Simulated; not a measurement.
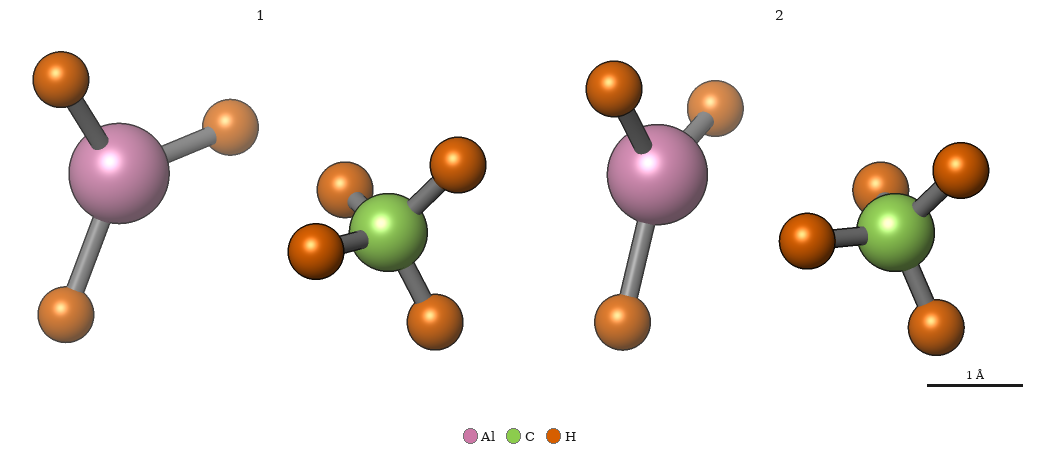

Two geometries of CH$_{7}$Al, drawn at one scale. One is the start of a relaxation, the other its converged end. The picture is a ball-and-stick view, seen at a tilt.

These are results of RKS PBE0/cc-pVDZ, not measurements. Set-up: no spin polarisation; force threshold 0.03 eV/Å; at most 50 steps.

**Which of the two is the end point?**

Structure 2 is the relaxed one. The run was meant to prepare an end point of a later path (reaction) calculation, from a guessed geometry; whether the relaxed structure still is that end point isn't judged here. An H atom moves most after the best rigid fit: 0.53 Å. By element the largest moves are H 0.53 Å, Al 0.21 Å, C 0.13 Å. Among the contacts that change: Al–C 3.165 → 2.842 Å, Al–H 1.570 → 1.598 Å, C–H 1.112 → 1.106 Å. Among the angles between lasting bonds that change: H–C–H 111.3° → 113.4°. Over 6 geometry steps the energy falls by 15.6 kJ/mol. The largest force component goes from 0.48 to 0.02 eV/Å.

Time and hardware: the PBE0/cc-pVDZ relaxation behind this (9 atoms in its input) needed 8.1 s on one thread of Intel Xeon 6975P-C (Granite Rapids), with a peak memory of 0.14 GiB. The host was shared, and the program was a development build.
